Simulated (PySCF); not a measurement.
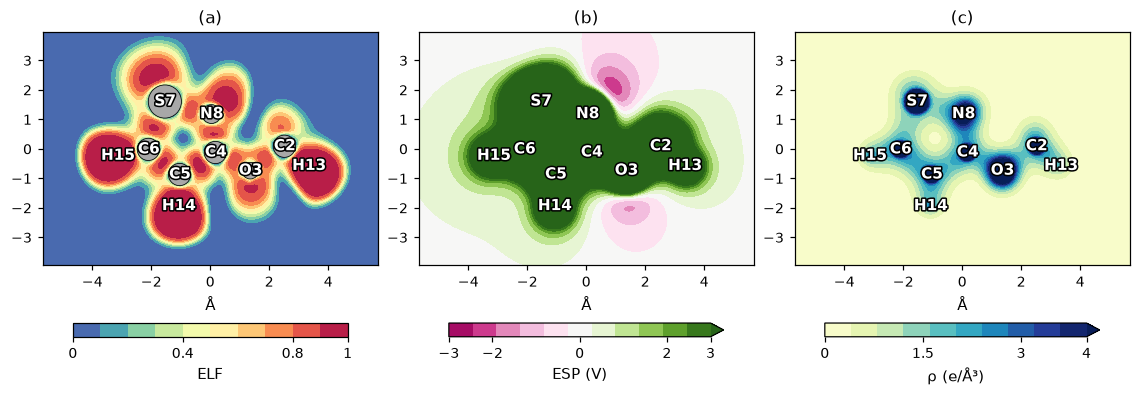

Figure 1: C$_{5}$H$_{7}$NOS. (a) electron localisation function; (b) electrostatic potential; (c) electron density on the plane of atoms O3, C4 and N8. Grey discs cover the atomic cores in the ELF map.

Geometry: GFN2-xTB, NEB image 0 of 0 to 8.

Method: PBE0/pcSseg-1, SCF density, gas phase, non-relativistic (PySCF 2.14.0).

```
atom    x (Å)    y (Å)    z (Å)
   C  -2.1464   0.3170  -0.6360
   C  -1.5136  -0.8618   0.0904
   O  -0.4351  -0.4638   0.9284
   C   0.7060  -0.1275   0.3237
   C   1.8365   0.3019   1.0789
   C   2.8691   0.5688   0.2392
   S   2.3908   0.2793  -1.3835
   N   0.8747  -0.1793  -0.9737
   H  -1.4272   0.7563  -1.3220
   H  -3.0095  -0.0237  -1.2003
   H  -2.4638   1.0710   0.0804
   H  -1.1549  -1.6012  -0.6336
   H  -2.2291  -1.3284   0.7715
   H   1.8400   0.3896   2.1477
   H   3.8582   0.9098   0.4670
```

Q: What do the fields say about this system?

A:
- The plane passes through C, O, S, N and H nuclei.
- C–N (1.31 Å): the density is about 2.6 e/Å³ at the midpoint; the ELF peaks at about 0.90 between the atoms (a covalent bond).
- C–O (1.33 Å): ρ is about 2.5 e/Å³ halfway; the ELF peaks at about 0.90 between the atoms (a shared but strongly polarised pair).
- C–C (1.36 Å): the density is about 2.2 e/Å³ at the midpoint; the ELF peaks at about 0.95 between the atoms (a covalent bond).
- S–N (1.64 Å): the density is about 1.6 e/Å³ at the midpoint; the ELF peaks at about 0.90 between the atoms (a covalent bond).
- C–S (1.72 Å): ρ at the midpoint is about 1.5 e/Å³; the ELF peaks at about 0.90 between the atoms: localised, covalent bonding.
- The ELF also peaks beside O3, N8 and S7, away from the bonds: lone-pair regions.
- Outside the dense part of the molecule the potential is most negative (−2.2 V) near N8.

Run time: the PBE0/pcSseg-1 NMR shielding run behind this (15 atoms in its input) took 34 s (wall time) on one thread of Intel Xeon Platinum 8488C, with a peak memory of 0.81 GiB. The host was shared with other jobs.
